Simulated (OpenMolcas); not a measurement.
**LiH (SMILES [LiH]): levels of theory compared**

Aim: a comparison of 6 runs (PBE/def2-SVP, PBE0/def2-SVP, SVWN5/def2-SVP, UPBE/def2-SVP, ACPF/def2-SVP, CCSD(T)/def2-SVP) of LiH. 

The results are computed with OpenMolcas 26.06.

### Step 1. The system as given

LiH has 2 atoms, charge 0, and is taken as a singlet. SMILES: `[LiH]`. The Li1–H2 distance was set to 2.792 Å, away from the relaxed value.

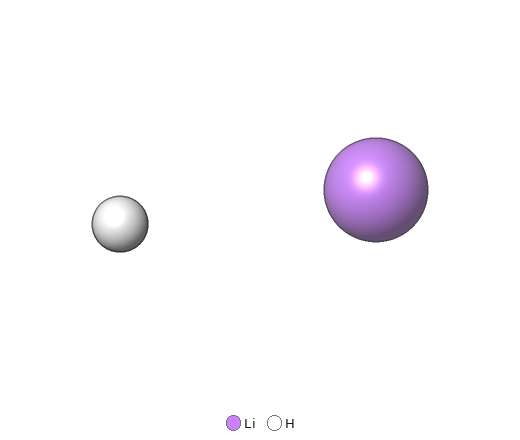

Viewed from a chosen angle; lithium purple, hydrogen white.

### Step 2. A single-point energy at PBE/def2-SVP (run 1)

Contents of job.inp:

```
>>> EXPORT MOLCAS_PRINT=2

&GATEWAY
  BASLIB=$CurrDir
  COORD
  2
  angstrom
  Li       0.000000       0.000000      -1.196800
  H        0.000000       0.000000       1.595700
  BASIS=def2-SVP
  GROUP=NoSym

&SEWARD
  GRIDINPUT
  Grid=UltraFine
  End of Grid

&SCF
  KSDFT=PBE
  THRESHOLDS=1e-10 1e-07 1e-07 1e-05
  PRORBITALS=1 1
```

The basis set def2-SVP is read from a file made from the Basis Set Exchange's data (not shown).

Started as:

```
$ export MOLCAS_MEM=1860
$ pymolcas job.inp > job.log
```

The program printed:

```text
--- Start Module: gateway ---
[...]
--- Stop Module: gateway /rc=_RC_ALL_IS_WELL_ ---
--- Start Module: seward ---
[...]
      Basis functions           14
--- Stop Module: seward /rc=_RC_ALL_IS_WELL_ ---
--- Start Module: scf ---
[...]
       Convergence after  14 Iterations
[...]
::    Total KS-DFT energy                              -7.9862451342
[...]
      Total spin, S                                     0.0000000000
[...]
      Total electronic charge=    4.000000
      Total            charge=   -0.000000
[...]
      Dipole Moment (debye):
      Origin of the operator (angstrom)=    0.0000    0.0000   -0.8461
                   X= -3.1232E-16               Y=  3.5782E-16               Z= -6.6903E+00           Total=  6.6903E+00
      Quadrupole Moment (debye*angstrom):
[...]
--- Stop Module: scf /rc=_RC_ALL_IS_WELL_ ---
[...]
```

Run time: 2.6 s. Hardware: 1 thread of Arm Neoverse V2, shared host; peak memory 0.37 GiB.

### Step 3. A single-point energy at PBE0/def2-SVP (run 2)

Contents of job.inp:

```
&gateway
  baslib = $CurrDir
  coord
  2
  angstrom
  Li       0.000000       0.000000      -1.196800
  H        0.000000       0.000000       1.595700
  basis = def2-SVP
  group = NoSym

&seward
  gridinput
  Grid=UltraFine
  End of Grid

&scf
  ksdft = PBE0
  thresholds = 1e-10 1e-07 1e-07 1e-05
  prorbitals = 1 1
```

The basis set def2-SVP is read from a file made from the Basis Set Exchange's data (not shown).

Started as:

```
$ export MOLCAS_MEM=1860
$ pymolcas job.inp > job.log
```

The program printed:

```text
--- Start Module: gateway ---
[...]
--- Stop Module: gateway /rc=_RC_ALL_IS_WELL_ ---
--- Start Module: seward ---
[...]
      Basis functions           14
--- Stop Module: seward /rc=_RC_ALL_IS_WELL_ ---
--- Start Module: scf ---
[...]
       Convergence after  10 Iterations
[...]
::    Total KS-DFT energy                              -7.9878608430
[...]
      Total spin, S                                     0.0000000000
[...]
      Total electronic charge=    4.000000
      Total            charge=   -0.000000
[...]
      Dipole Moment (debye):
      Origin of the operator (angstrom)=    0.0000    0.0000   -0.8461
                   X=  3.5455E-16               Y=  1.0058E-15               Z= -7.4568E+00           Total=  7.4568E+00
      Quadrupole Moment (debye*angstrom):
[...]
--- Stop Module: scf /rc=_RC_ALL_IS_WELL_ ---
[...]
```

Wall time 2.2 s (1 thread of Arm Neoverse V2, shared host); peak memory 0.37 GiB.

Run 3 isn't shown in full; the table further down has it.

### Step 4. The energy at UPBE/def2-SVP (run 4)

Contents of job.input:

```
&GATEWAY
  BasLib = $CurrDir
  Coord
  2
  angstrom
  Li       0.000000       0.000000      -1.196800
  H        0.000000       0.000000       1.595700
  Basis = def2-SVP
  Group = NoSym

&SEWARD
  GridInput
  Grid=UltraFine
  End of Grid

&SCF
  UHF
  KSDFT = PBE
  Thresholds = 1e-10 1e-07 1e-07 1e-05
  Scramble = 0.25
  PrOrbitals = 1 1
```

The basis set def2-SVP is read from a file made from the Basis Set Exchange's data (not shown).

Started as:

```
$ export MOLCAS_MEM=1860
$ pymolcas job.input > job.log
```

The program printed:

```text
--- Start Module: gateway ---
[...]
--- Stop Module: gateway /rc=_RC_ALL_IS_WELL_ ---
--- Start Module: seward ---
[...]
      Basis functions           14
--- Stop Module: seward /rc=_RC_ALL_IS_WELL_ ---
--- Start Module: scf ---
[...]
       Convergence after  27 Iterations
[...]
::    Total KS-DFT energy                              -7.9862451342
[...]
      Total spin, S                                    -0.0000000000
[...]
      Total electronic charge=    4.000000
      Total            charge=   -0.000000
[...]
      Dipole Moment (debye):
      Origin of the operator (angstrom)=    0.0000    0.0000   -0.8461
                   X= -1.6194E-10               Y=  2.1273E-10               Z= -6.6903E+00           Total=  6.6903E+00
      Quadrupole Moment (debye*angstrom):
[...]
--- Stop Module: scf /rc=_RC_ALL_IS_WELL_ ---
[...]
```

Wall time 4.8 s (1 thread of Arm Neoverse V2, shared host); peak memory 0.37 GiB.

Run 5 isn't shown in full; the table further down has it.

### Step 5. A single-point energy at CCSD(T)/def2-SVP (run 6)

Contents of job.input:

```
&gateway
 baslib=$CurrDir
 coord
 2
 angstrom
 Li       0.000000       0.000000      -1.196800
 H        0.000000       0.000000       1.595700
 basis=def2-SVP
 group=NoSym

&seward

&scf
 thresholds=1e-10 1e-07 1e-07 1e-05
 prorbitals=1 1

&rasscf
 fileorb=$Project.ScfOrb
 spin=1
 nactel=0 0 0
 inactive=2
 ras2=0
 outorbitals=Canonical
 orblisting=Nothing

&motra
 jobiph
 frozen=0

&ccsdt
 cct
 triples=2
 iterations=80
 accuracy=1e-08
 extrapolation=5 4
```

The basis set def2-SVP is read from a file made from the Basis Set Exchange's data (not shown).

Started as:

```
$ export MOLCAS_MEM=1860
$ pymolcas job.input > job.log
```

The program printed:

```text
--- Start Module: gateway ---
[...]
--- Stop Module: gateway /rc=_RC_ALL_IS_WELL_ ---
[...]
      Basis functions           14
[...]
       Convergence after  10 Iterations
[...]
::    Total SCF energy                                 -7.9181799808
[...]
      Total spin, S                                     0.0000000000
[...]
      Number of active orbitals                  0
[...]
      Spin quantum number                      0.0
[...]
      Active orbitals                            0
[...]
      Number of CSFs                             1
[...]
      Number of root(s) required                 1
[...]
      Convergence after  4 iterations
[...]
      Natural orbitals and occupation numbers for root  1
      ************************************************************************************************************************
      *                                                    Final results                                                     *
      ************************************************************************************************************************
[...]
::    RASSCF root number  1 Total energy:     -7.91817998
[...]
      Total electronic charge=    4.000000
      Total            charge=   -0.000000
[...]
      Dipole Moment (debye):
      Origin of the operator (angstrom)=    0.0000    0.0000   -0.8461
                   X=  5.9130E-16               Y=  6.4045E-16               Z= -8.7594E+00           Total=  8.7594E+00
      Quadrupole Moment (debye*angstrom):
[...]
--- Start Module: motra ---
[...]
      *** WARNING: Default frozen orbitals is overwritten by user input.
      *** Default values:   1
[...]
--- Stop Module: motra /rc=_RC_ALL_IS_WELL_ ---
--- Start Module: ccsdt ---
[...]
      Convergence after                    20  Iterations
      Total energy (diff) :      -7.95779487      -0.00000000
[...]
 METHOD                       : CCSD+T(CCSD)+<T3(1)WT1> = CCSD(T)
[...]
       CCSD     =        -7.9577948670496
[...]
--- Stop Module: ccsdt /rc=_RC_ALL_IS_WELL_ ---
[...]
```

It took 1.8 s on 1 thread of Arm Neoverse V2, shared host; peak memory 0.37 GiB.

### Step 6. Overview of the runs

```csv
run,level,scramble,integration grid,energy (Eh),dipole moment (D) of the reference,HOMO energy (eV),LUMO energy (eV),wall time
1,PBE/def2-SVP,–,UltraFine,-7.986245,6.69,-3.86,-2.53,2.6 s
2,PBE0/def2-SVP,–,UltraFine,-7.987861,7.46,-4.55,-1.94,2.2 s
3,SVWN5/def2-SVP,–,UltraFine,-7.858006,6.69,-3.84,-2.47,2.3 s
4,UPBE/def2-SVP,0.25,UltraFine,-7.986245,6.69,-3.86,-2.53,4.8 s
5,ACPF/def2-SVP,–,–,-7.960356,8.76,-6.42,-0.32,1.4 s
6,CCSD(T)/def2-SVP,–,–,-7.957888,8.76,-6.42,-0.32,1.8 s
```

### Step 7. Outcome

| quantity | value |
| --- | --- |
| run 6: total energy | -7.95789 Eh |
| run 6: dipole moment (mean-field density) | 8.76 D |
| run 6: HOMO energy (Hartree–Fock orbitals) | -6.42 eV |
| run 6: LUMO energy (Hartree–Fock orbitals) | -0.32 eV |
| run 6: HOMO–LUMO gap (Hartree–Fock orbitals) | 6.10 eV |
| run 6: correlation energy | -39.7 mEh |
| run 6: (T) correction | -0.09 mEh |

In words: Over runs 1, 2, 3, 4 the dipole moment (its size) runs from 6.69 D (PBE/def2-SVP) to 7.46 D (PBE0/def2-SVP). Over runs 1, 2, 3, 4 the HOMO–LUMO gap runs from 1.32 eV (PBE/def2-SVP) to 2.61 eV (PBE0/def2-SVP). Totals of different functionals can't be ranked against each other. All runs together took 15 s, the longest 4.8 s.
